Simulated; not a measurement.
## Molecular dynamics of AlSi2NH7Cl (part 1 of 3)

- system: AlSi2NH7Cl
- method: RKS PBE-D4/6-31G*

It belongs to a series of runs on one base structure; here: dynamics from the highest image of the converged band. Figures and captions count atoms from 1; the log counts them from 0 in places.

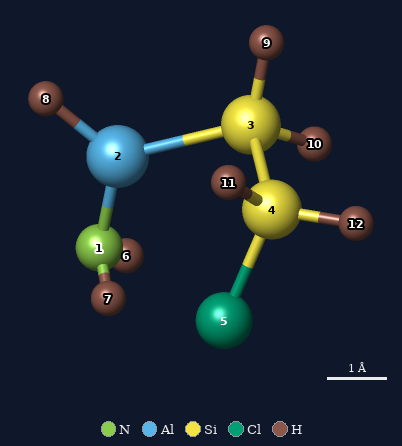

The structure as given in the input (ball-and-stick view, seen at a tilt; atoms are numbered from 1 in the order of the input). Sticks mark near contacts. Bond lengths as drawn: Al–H 1.60 Å, Al–N 1.82 Å, Al–Si 2.47 Å, Cl–Si 2.11 Å, H–N 1.02 to 1.03 Å, H–Si 1.50 to 1.51 Å and Si–Si 2.35 Å.

The input:
```yaml
crystal:
  periodic: [false, false, false]
  atoms:
    - { symbol: "N", position_ang: [-1.850346, 1.497105, 1.211048] }
    - { symbol: Al, position_ang: [-0.73064, 0.121084, 1.626307] }
    - { symbol: Si, position_ang: [1.371795, -0.207576, 0.373616] }
    - { symbol: Si, position_ang: [0.716842, -1.026556, -1.73118] }
    - { symbol: Cl, position_ang: [-1.025829, 0.005949, -2.327054] }
    - { symbol: H, position_ang: [-1.516019, 2.45611, 1.348454] }
    - { symbol: H, position_ang: [-2.26295, 1.468284, 0.271569] }
    - { symbol: H, position_ang: [-1.154602, -0.932833, 2.758314] }
    - { symbol: H, position_ang: [2.382993, -1.188773, 0.910673] }
    - { symbol: H, position_ang: [2.101046, 1.082955, 0.09904] }
    - { symbol: H, position_ang: [0.331978, -2.476022, -1.666958] }
    - { symbol: H, position_ang: [1.712832, -0.854931, -2.83983] }
basis:
  gaussian: { orbitals: "6-31G*" }
hamiltonian:
  xc: pbe
  dispersion: d4
md:
  timestep: 0.5
  n_steps: 200
  ensemble: nve
  temperature: 300.0
  initial_velocities: maxwell_boltzmann
  seed: 8795
```

Command:
```bash
dft run input.yaml --threads 2 --pin off --max-ram 3072MiB --backend cpu --events-out ev --progress --plain --runs-dir out
```

Output:
```
Engine: dft, x86_64-unknown-linux-gnu
Functional definition: PBE
  parameter kappa = 0.804
  parameter beta = 0.06672455060314922
  exchange = pbe_x(kappa = kappa, mu = beta*pi^2/3)
  correlation = pbe_c(beta = beta)
1335 factors; their error is unknown
mean field evaluation 1: about -36450.2631 eV, gradient 6.6e1 eV
mean field evaluation 2: about -36391.2580 eV, gradient 1.3e2 eV
mean field evaluation 4: about -36459.0522 eV, gradient 1.0e1 eV
mean field evaluation 8: about -36459.4522 eV, gradient 3.4e-1 eV
mean field evaluation 16: about -36459.3630 eV, gradient 2.1e-4 eV
mean field -36459.36298031 eV, -1339.8568764826 hartree, gradient 1.3e-5 eV, S^2 0.000000; 0 other end points of the search recorded, 0 dependent functions left out
the calculation of the forces begins
reference -36459.36303170 eV, -1339.8568783711 hartree; 36, 36 occupied and 69, 69 virtual orbitals, 1335 factors
md step     0: t =     0.00 fs  T =   300.0 K  F+E_penalty+E_count = -36459.68513466 eV  E_kin = 0.387780 eV  conserved = -36459.29735466 eV  (28 SCF iters)
these checks for a lower state are left out or cut short: starts, cluster_reference, orbital_swaps, neighbouring_geometries, increment
1335 factors; their error is unknown
mean field -36459.35896185 eV, -1339.8567288068 hartree, gradient 5.0e-6 eV, S^2 0.000000; 0 other end points of the search recorded, 0 dependent functions left out
the calculation of the forces begins
reference -36459.35901323 eV, -1339.8567306949 hartree; 36, 36 occupied and 69, 69 virtual orbitals, 1335 factors
md step     1: t =     0.50 fs  T =   296.9 K  F+E_penalty+E_count = -36459.68111860 eV  E_kin = 0.383780 eV  conserved = -36459.29733898 eV  (31 SCF iters, 3 dispersion substeps)
[... from here on the SCF iterations and repeated set-up lines of each step are left out, up to the last step ...]
md step     2: t =     1.00 fs  T =   288.1 K  F+E_penalty+E_count = -36459.66971017 eV  E_kin = 0.372450 eV  conserved = -36459.29725996 eV  (31 SCF iters, 3 dispersion substeps)
md step     3: t =     1.50 fs  T =   274.7 K  F+E_penalty+E_count = -36459.65221258 eV  E_kin = 0.355086 eV  conserved = -36459.29712696 eV  (31 SCF iters, 3 dispersion substeps)
md step     4: t =     2.00 fs  T =   258.2 K  F+E_penalty+E_count = -36459.63076782 eV  E_kin = 0.333807 eV  conserved = -36459.29696083 eV  (31 SCF iters, 3 dispersion substeps)
md step     5: t =     2.50 fs  T =   240.8 K  F+E_penalty+E_count = -36459.60802290 eV  E_kin = 0.311232 eV  conserved = -36459.29679093 eV  (31 SCF iters, 3 dispersion substeps)
md step     6: t =     3.00 fs  T =   224.4 K  F+E_penalty+E_count = -36459.58666799 eV  E_kin = 0.290019 eV  conserved = -36459.29664898 eV  (31 SCF iters, 3 dispersion substeps)
md step     7: t =     3.50 fs  T =   210.7 K  F+E_penalty+E_count = -36459.56894045 eV  E_kin = 0.272378 eV  conserved = -36459.29656214 eV  (30 SCF iters, 3 dispersion substeps)
md step     8: t =     4.00 fs  T =   200.9 K  F+E_penalty+E_count = -36459.55620902 eV  E_kin = 0.259664 eV  conserved = -36459.29654522 eV  (23 SCF iters, 3 dispersion substeps)
md step     9: t =     4.50 fs  T =   195.1 K  F+E_penalty+E_count = -36459.54874759 eV  E_kin = 0.252151 eV  conserved = -36459.29659701 eV  (23 SCF iters, 3 dispersion substeps)
md step    10: t =     5.00 fs  T =   192.7 K  F+E_penalty+E_count = -36459.54575608 eV  E_kin = 0.249056 eV  conserved = -36459.29670048 eV  (31 SCF iters, 3 dispersion substeps)
md step    11: t =     5.50 fs  T =   192.5 K  F+E_penalty+E_count = -36459.54561633 eV  E_kin = 0.248787 eV  conserved = -36459.29682948 eV  (31 SCF iters, 3 dispersion substeps)
md step    12: t =     6.00 fs  T =   192.9 K  F+E_penalty+E_count = -36459.54629428 eV  E_kin = 0.249338 eV  conserved = -36459.29695606 eV  (30 SCF iters, 3 dispersion substeps)
md step    13: t =     6.50 fs  T =   192.4 K  F+E_penalty+E_count = -36459.54577114 eV  E_kin = 0.248713 eV  conserved = -36459.29705766 eV  (31 SCF iters, 3 dispersion substeps)
md step    14: t =     7.00 fs  T =   189.8 K  F+E_penalty+E_count = -36459.54239627 eV  E_kin = 0.245275 eV  conserved = -36459.29712078 eV  (31 SCF iters, 3 dispersion substeps)
md step    15: t =     7.50 fs  T =   184.1 K  F+E_penalty+E_count = -36459.53510548 eV  E_kin = 0.237965 eV  conserved = -36459.29714037 eV  (30 SCF iters, 3 dispersion substeps)
md step    16: t =     8.00 fs  T =   175.1 K  F+E_penalty+E_count = -36459.52350621 eV  E_kin = 0.226388 eV  conserved = -36459.29711852 eV  (30 SCF iters, 3 dispersion substeps)
md step    17: t =     8.50 fs  T =   163.1 K  F+E_penalty+E_count = -36459.50785973 eV  E_kin = 0.210798 eV  conserved = -36459.29706126 eV  (31 SCF iters, 3 dispersion substeps)
md step    18: t =     9.00 fs  T =   148.6 K  F+E_penalty+E_count = -36459.48899787 eV  E_kin = 0.192022 eV  conserved = -36459.29697610 eV  (29 SCF iters, 3 dispersion substeps)
md step    19: t =     9.50 fs  T =   132.5 K  F+E_penalty+E_count = -36459.46820011 eV  E_kin = 0.171326 eV  conserved = -36459.29687361 eV  (32 SCF iters, 3 dispersion substeps)
md step    20: t =    10.00 fs  T =   116.3 K  F+E_penalty+E_count = -36459.44703204 eV  E_kin = 0.150267 eV  conserved = -36459.29676549 eV  (31 SCF iters, 3 dispersion substeps)
md step    21: t =    10.50 fs  T =   101.0 K  F+E_penalty+E_count = -36459.42715832 eV  E_kin = 0.130493 eV  conserved = -36459.29666527 eV  (23 SCF iters, 3 dispersion substeps)
md step    22: t =    11.00 fs  T =    87.8 K  F+E_penalty+E_count = -36459.41013677 eV  E_kin = 0.113553 eV  conserved = -36459.29658404 eV  (23 SCF iters, 3 dispersion substeps)
md step    23: t =    11.50 fs  T =    77.9 K  F+E_penalty+E_count = -36459.39722883 eV  E_kin = 0.100696 eV  conserved = -36459.29653257 eV  (23 SCF iters, 3 dispersion substeps)
md step    24: t =    12.00 fs  T =    71.7 K  F+E_penalty+E_count = -36459.38924103 eV  E_kin = 0.092726 eV  conserved = -36459.29651540 eV  (23 SCF iters, 3 dispersion substeps)
md step    25: t =    12.50 fs  T =    69.6 K  F+E_penalty+E_count = -36459.38643893 eV  E_kin = 0.089906 eV  conserved = -36459.29653333 eV  (23 SCF iters, 3 dispersion substeps)
md step    26: t =    13.00 fs  T =    71.1 K  F+E_penalty+E_count = -36459.38853620 eV  E_kin = 0.091955 eV  conserved = -36459.29658165 eV  (23 SCF iters, 3 dispersion substeps)
md step    27: t =    13.50 fs  T =    75.9 K  F+E_penalty+E_count = -36459.39476803 eV  E_kin = 0.098116 eV  conserved = -36459.29665203 eV  (23 SCF iters, 3 dispersion substeps)
md step    28: t =    14.00 fs  T =    83.0 K  F+E_penalty+E_count = -36459.40403061 eV  E_kin = 0.107298 eV  conserved = -36459.29673279 eV  (30 SCF iters, 3 dispersion substeps)
md step    29: t =    14.50 fs  T =    91.5 K  F+E_penalty+E_count = -36459.41506505 eV  E_kin = 0.118253 eV  conserved = -36459.29681179 eV  (31 SCF iters, 3 dispersion substeps)
md step    30: t =    15.00 fs  T =   100.4 K  F+E_penalty+E_count = -36459.42664795 eV  E_kin = 0.129769 eV  conserved = -36459.29687886 eV  (31 SCF iters, 3 dispersion substeps)
md step    31: t =    15.50 fs  T =   108.9 K  F+E_penalty+E_count = -36459.43775160 eV  E_kin = 0.140824 eV  conserved = -36459.29692755 eV  (31 SCF iters, 3 dispersion substeps)
md step    32: t =    16.00 fs  T =   116.6 K  F+E_penalty+E_count = -36459.44764467 eV  E_kin = 0.150689 eV  conserved = -36459.29695596 eV  (31 SCF iters, 3 dispersion substeps)
md step    33: t =    16.50 fs  T =   123.0 K  F+E_penalty+E_count = -36459.45591948 eV  E_kin = 0.158953 eV  conserved = -36459.29696621 eV  (30 SCF iters, 3 dispersion substeps)
md step    34: t =    17.00 fs  T =   128.0 K  F+E_penalty+E_count = -36459.46245593 eV  E_kin = 0.165492 eV  conserved = -36459.29696392 eV  (32 SCF iters, 3 dispersion substeps)
md step    35: t =    17.50 fs  T =   131.8 K  F+E_penalty+E_count = -36459.46734292 eV  E_kin = 0.170389 eV  conserved = -36459.29695351 eV  (32 SCF iters, 3 dispersion substeps)
md step    36: t =    18.00 fs  T =   134.5 K  F+E_penalty+E_count = -36459.47079900 eV  E_kin = 0.173860 eV  conserved = -36459.29693883 eV  (31 SCF iters, 3 dispersion substeps)
md step    37: t =    18.50 fs  T =   136.3 K  F+E_penalty+E_count = -36459.47311144 eV  E_kin = 0.176189 eV  conserved = -36459.29692218 eV  (31 SCF iters, 3 dispersion substeps)
md step    38: t =    19.00 fs  T =   137.5 K  F+E_penalty+E_count = -36459.47460668 eV  E_kin = 0.177703 eV  conserved = -36459.29690339 eV  (31 SCF iters, 3 dispersion substeps)
md step    39: t =    19.50 fs  T =   138.3 K  F+E_penalty+E_count = -36459.47564960 eV  E_kin = 0.178769 eV  conserved = -36459.29688103 eV  (30 SCF iters, 3 dispersion substeps)
md step    40: t =    20.00 fs  T =   139.1 K  F+E_penalty+E_count = -36459.47665288 eV  E_kin = 0.179798 eV  conserved = -36459.29685515 eV  (31 SCF iters, 3 dispersion substeps)
md step    41: t =    20.50 fs  T =   140.2 K  F+E_penalty+E_count = -36459.47806881 eV  E_kin = 0.181240 eV  conserved = -36459.29682870 eV  (30 SCF iters, 3 dispersion substeps)
md step    42: t =    21.00 fs  T =   142.0 K  F+E_penalty+E_count = -36459.48034172 eV  E_kin = 0.183535 eV  conserved = -36459.29680715 eV  (30 SCF iters, 3 dispersion substeps)
md step    43: t =    21.50 fs  T =   144.7 K  F+E_penalty+E_count = -36459.48381792 eV  E_kin = 0.187020 eV  conserved = -36459.29679831 eV  (31 SCF iters, 3 dispersion substeps)
md step    44: t =    22.00 fs  T =   148.4 K  F+E_penalty+E_count = -36459.48862949 eV  E_kin = 0.191821 eV  conserved = -36459.29680862 eV  (30 SCF iters, 3 dispersion substeps)
md step    45: t =    22.50 fs  T =   153.0 K  F+E_penalty+E_count = -36459.49459999 eV  E_kin = 0.197760 eV  conserved = -36459.29684021 eV  (31 SCF iters, 3 dispersion substeps)
md step    46: t =    23.00 fs  T =   158.1 K  F+E_penalty+E_count = -36459.50122036 eV  E_kin = 0.204332 eV  conserved = -36459.29688789 eV  (31 SCF iters, 3 dispersion substeps)
md step    47: t =    23.50 fs  T =   163.1 K  F+E_penalty+E_count = -36459.50772805 eV  E_kin = 0.210787 eV  conserved = -36459.29694099 eV  (32 SCF iters, 3 dispersion substeps)
md step    48: t =    24.00 fs  T =   167.3 K  F+E_penalty+E_count = -36459.51327449 eV  E_kin = 0.216288 eV  conserved = -36459.29698622 eV  (32 SCF iters, 3 dispersion substeps)
md step    49: t =    24.50 fs  T =   170.3 K  F+E_penalty+E_count = -36459.51713061 eV  E_kin = 0.220118 eV  conserved = -36459.29701215 eV  (30 SCF iters, 3 dispersion substeps)
md step    50: t =    25.00 fs  T =   171.6 K  F+E_penalty+E_count = -36459.51885942 eV  E_kin = 0.221846 eV  conserved = -36459.29701367 eV  (31 SCF iters, 3 dispersion substeps)
md step    51: t =    25.50 fs  T =   171.3 K  F+E_penalty+E_count = -36459.51839496 eV  E_kin = 0.221402 eV  conserved = -36459.29699309 eV  (32 SCF iters, 3 dispersion substeps)
md step    52: t =    26.00 fs  T =   169.5 K  F+E_penalty+E_count = -36459.51600795 eV  E_kin = 0.219049 eV  conserved = -36459.29695875 eV  (31 SCF iters, 3 dispersion substeps)
md step    53: t =    26.50 fs  T =   166.5 K  F+E_penalty+E_count = -36459.51218076 eV  E_kin = 0.215260 eV  conserved = -36459.29692096 eV  (31 SCF iters, 3 dispersion substeps)
md step    54: t =    27.00 fs  T =   162.9 K  F+E_penalty+E_count = -36459.50745046 eV  E_kin = 0.210561 eV  conserved = -36459.29688952 eV  (31 SCF iters, 3 dispersion substeps)
md step    55: t =    27.50 fs  T =   158.9 K  F+E_penalty+E_count = -36459.50227311 eV  E_kin = 0.205406 eV  conserved = -36459.29686748 eV  (31 SCF iters, 3 dispersion substeps)
md step    56: t =    28.00 fs  T =   154.8 K  F+E_penalty+E_count = -36459.49696084 eV  E_kin = 0.200105 eV  conserved = -36459.29685569 eV  (31 SCF iters, 3 dispersion substeps)
md step    57: t =    28.50 fs  T =   150.7 K  F+E_penalty+E_count = -36459.49167910 eV  E_kin = 0.194828 eV  conserved = -36459.29685095 eV  (31 SCF iters, 3 dispersion substeps)
md step    58: t =    29.00 fs  T =   146.7 K  F+E_penalty+E_count = -36459.48649377 eV  E_kin = 0.189644 eV  conserved = -36459.29684937 eV  (31 SCF iters, 3 dispersion substeps)
md step    59: t =    29.50 fs  T =   142.8 K  F+E_penalty+E_count = -36459.48143153 eV  E_kin = 0.184584 eV  conserved = -36459.29684763 eV  (30 SCF iters, 3 dispersion substeps)
md step    60: t =    30.00 fs  T =   139.0 K  F+E_penalty+E_count = -36459.47653462 eV  E_kin = 0.179692 eV  conserved = -36459.29684272 eV  (31 SCF iters, 3 dispersion substeps)
md step    61: t =    30.50 fs  T =   135.4 K  F+E_penalty+E_count = -36459.47190580 eV  E_kin = 0.175074 eV  conserved = -36459.29683207 eV  (31 SCF iters, 3 dispersion substeps)
md step    62: t =    31.00 fs  T =   132.2 K  F+E_penalty+E_count = -36459.46774563 eV  E_kin = 0.170932 eV  conserved = -36459.29681355 eV  (31 SCF iters, 3 dispersion substeps)
md step    63: t =    31.50 fs  T =   129.7 K  F+E_penalty+E_count = -36459.46438339 eV  E_kin = 0.167597 eV  conserved = -36459.29678600 eV  (31 SCF iters, 3 dispersion substeps)
md step    64: t =    32.00 fs  T =   128.1 K  F+E_penalty+E_count = -36459.46229204 eV  E_kin = 0.165543 eV  conserved = -36459.29674939 eV  (31 SCF iters, 3 dispersion substeps)
md step    65: t =    32.50 fs  T =   127.9 K  F+E_penalty+E_count = -36459.46207372 eV  E_kin = 0.165365 eV  conserved = -36459.29670840 eV  (31 SCF iters, 3 dispersion substeps)
md step    66: t =    33.00 fs  T =   129.8 K  F+E_penalty+E_count = -36459.46439042 eV  E_kin = 0.167719 eV  conserved = -36459.29667103 eV  (31 SCF iters, 3 dispersion substeps)
md step    67: t =    33.50 fs  T =   134.0 K  F+E_penalty+E_count = -36459.46983898 eV  E_kin = 0.173191 eV  conserved = -36459.29664754 eV  (30 SCF iters, 3 dispersion substeps)
md step    68: t =    34.00 fs  T =   140.9 K  F+E_penalty+E_count = -36459.47878611 eV  E_kin = 0.182137 eV  conserved = -36459.29664934 eV  (29 SCF iters, 3 dispersion substeps)
md step    69: t =    34.50 fs  T =   150.5 K  F+E_penalty+E_count = -36459.49119848 eV  E_kin = 0.194514 eV  conserved = -36459.29668430 eV  (30 SCF iters, 3 dispersion substeps)
md step    70: t =    35.00 fs  T =   162.3 K  F+E_penalty+E_count = -36459.50652705 eV  E_kin = 0.209773 eV  conserved = -36459.29675370 eV  (30 SCF iters, 3 dispersion substeps)
md step    71: t =    35.50 fs  T =   175.5 K  F+E_penalty+E_count = -36459.52369569 eV  E_kin = 0.226847 eV  conserved = -36459.29684895 eV  (30 SCF iters, 3 dispersion substeps)
md step    72: t =    36.00 fs  T =   189.0 K  F+E_penalty+E_count = -36459.54123218 eV  E_kin = 0.244278 eV  conserved = -36459.29695411 eV  (31 SCF iters, 3 dispersion substeps)
md step    73: t =    36.50 fs  T =   201.5 K  F+E_penalty+E_count = -36459.55752945 eV  E_kin = 0.260484 eV  conserved = -36459.29704586 eV  (31 SCF iters, 3 dispersion substeps)
md step    74: t =    37.00 fs  T =   212.1 K  F+E_penalty+E_count = -36459.57120027 eV  E_kin = 0.274099 eV  conserved = -36459.29710124 eV  (30 SCF iters, 3 dispersion substeps)
md step    75: t =    37.50 fs  T =   220.0 K  F+E_penalty+E_count = -36459.58143124 eV  E_kin = 0.284328 eV  conserved = -36459.29710328 eV  (31 SCF iters, 3 dispersion substeps)
md step    76: t =    38.00 fs  T =   225.3 K  F+E_penalty+E_count = -36459.58823871 eV  E_kin = 0.291191 eV  conserved = -36459.29704773 eV  (30 SCF iters, 3 dispersion substeps)
md step    77: t =    38.50 fs  T =   228.7 K  F+E_penalty+E_count = -36459.59253534 eV  E_kin = 0.295591 eV  conserved = -36459.29694443 eV  (30 SCF iters, 3 dispersion substeps)
md step    78: t =    39.00 fs  T =   231.4 K  F+E_penalty+E_count = -36459.59597332 eV  E_kin = 0.299157 eV  conserved = -36459.29681651 eV  (30 SCF iters, 3 dispersion substeps)
md step    79: t =    39.50 fs  T =   235.1 K  F+E_penalty+E_count = -36459.60058917 eV  E_kin = 0.303896 eV  conserved = -36459.29669325 eV  (29 SCF iters, 3 dispersion substeps)
md step    80: t =    40.00 fs  T =   241.2 K  F+E_penalty+E_count = -36459.60834648 eV  E_kin = 0.311744 eV  conserved = -36459.29660273 eV  (30 SCF iters, 3 dispersion substeps)
md step    81: t =    40.50 fs  T =   250.8 K  F+E_penalty+E_count = -36459.62069934 eV  E_kin = 0.324136 eV  conserved = -36459.29656367 eV  (30 SCF iters, 3 dispersion substeps)
md step    82: t =    41.00 fs  T =   264.4 K  F+E_penalty+E_count = -36459.63829527 eV  E_kin = 0.341714 eV  conserved = -36459.29658100 eV  (30 SCF iters, 3 dispersion substeps)
md step    83: t =    41.50 fs  T =   281.8 K  F+E_penalty+E_count = -36459.66088605 eV  E_kin = 0.364239 eV  conserved = -36459.29664688 eV  (30 SCF iters, 3 dispersion substeps)
md step    84: t =    42.00 fs  T =   302.3 K  F+E_penalty+E_count = -36459.68744339 eV  E_kin = 0.390700 eV  conserved = -36459.29674380 eV  (30 SCF iters, 3 dispersion substeps)
md step    85: t =    42.50 fs  T =   324.6 K  F+E_penalty+E_count = -36459.71642260 eV  E_kin = 0.419571 eV  conserved = -36459.29685177 eV  (29 SCF iters, 3 dispersion substeps)
md step    86: t =    43.00 fs  T =   347.5 K  F+E_penalty+E_count = -36459.74607712 eV  E_kin = 0.449124 eV  conserved = -36459.29695285 eV  (30 SCF iters, 3 dispersion substeps)
md step    87: t =    43.50 fs  T =   369.6 K  F+E_penalty+E_count = -36459.77473977 eV  E_kin = 0.477704 eV  conserved = -36459.29703602 eV  (31 SCF iters, 3 dispersion substeps)
md step    88: t =    44.00 fs  T =   389.8 K  F+E_penalty+E_count = -36459.80100815 eV  E_kin = 0.503911 eV  conserved = -36459.29709735 eV  (30 SCF iters, 3 dispersion substeps)
md step    89: t =    44.50 fs  T =   407.5 K  F+E_penalty+E_count = -36459.82382158 eV  E_kin = 0.526683 eV  conserved = -36459.29713853 eV  (30 SCF iters, 3 dispersion substeps)
md step    90: t =    45.00 fs  T =   421.9 K  F+E_penalty+E_count = -36459.84245445 eV  E_kin = 0.545291 eV  conserved = -36459.29716327 eV  (30 SCF iters, 3 dispersion substeps)
md step    91: t =    45.50 fs  T =   432.7 K  F+E_penalty+E_count = -36459.85647793 eV  E_kin = 0.559305 eV  conserved = -36459.29717274 eV  (29 SCF iters, 3 dispersion substeps)
md step    92: t =    46.00 fs  T =   439.9 K  F+E_penalty+E_count = -36459.86574814 eV  E_kin = 0.568583 eV  conserved = -36459.29716515 eV  (30 SCF iters, 3 dispersion substeps)
md step    93: t =    46.50 fs  T =   443.5 K  F+E_penalty+E_count = -36459.87044395 eV  E_kin = 0.573309 eV  conserved = -36459.29713491 eV  (30 SCF iters, 3 dispersion substeps)
md step    94: t =    47.00 fs  T =   444.1 K  F+E_penalty+E_count = -36459.87114716 eV  E_kin = 0.574070 eV  conserved = -36459.29707744 eV  (30 SCF iters, 3 dispersion substeps)
md step    95: t =    47.50 fs  T =   442.5 K  F+E_penalty+E_count = -36459.86890589 eV  E_kin = 0.571914 eV  conserved = -36459.29699149 eV  (30 SCF iters, 3 dispersion substeps)
md step    96: t =    48.00 fs  T =   439.7 K  F+E_penalty+E_count = -36459.86522372 eV  E_kin = 0.568337 eV  conserved = -36459.29688632 eV  (30 SCF iters, 3 dispersion substeps)
md step    97: t =    48.50 fs  T =   437.2 K  F+E_penalty+E_count = -36459.86191260 eV  E_kin = 0.565134 eV  conserved = -36459.29677821 eV  (30 SCF iters, 3 dispersion substeps)
md step    98: t =    49.00 fs  T =   436.4 K  F+E_penalty+E_count = -36459.86082196 eV  E_kin = 0.564133 eV  conserved = -36459.29668866 eV  (30 SCF iters, 3 dispersion substeps)
md step    99: t =    49.50 fs  T =   438.5 K  F+E_penalty+E_count = -36459.86349084 eV  E_kin = 0.566852 eV  conserved = -36459.29663908 eV  (29 SCF iters, 3 dispersion substeps)
md step   100: t =    50.00 fs  T =   444.2 K  F+E_penalty+E_count = -36459.87081244 eV  E_kin = 0.574170 eV  conserved = -36459.29664258 eV  (29 SCF iters, 3 dispersion substeps)
md step   101: t =    50.50 fs  T =   453.4 K  F+E_penalty+E_count = -36459.88281445 eV  E_kin = 0.586112 eV  conserved = -36459.29670222 eV  (30 SCF iters, 3 dispersion substeps)
md step   102: t =    51.00 fs  T =   465.6 K  F+E_penalty+E_count = -36459.89861344 eV  E_kin = 0.601805 eV  conserved = -36459.29680863 eV  (30 SCF iters, 3 dispersion substeps)
```

Cost: the PBE-D4/6-31G* dynamics run behind this (12 atoms in its input) took 5.9 min on 2 threads of Intel Xeon Platinum 8488C (Sapphire Rapids), with a peak memory of 0.19 GiB. The host was shared, so the time is rough. The program was a development build.
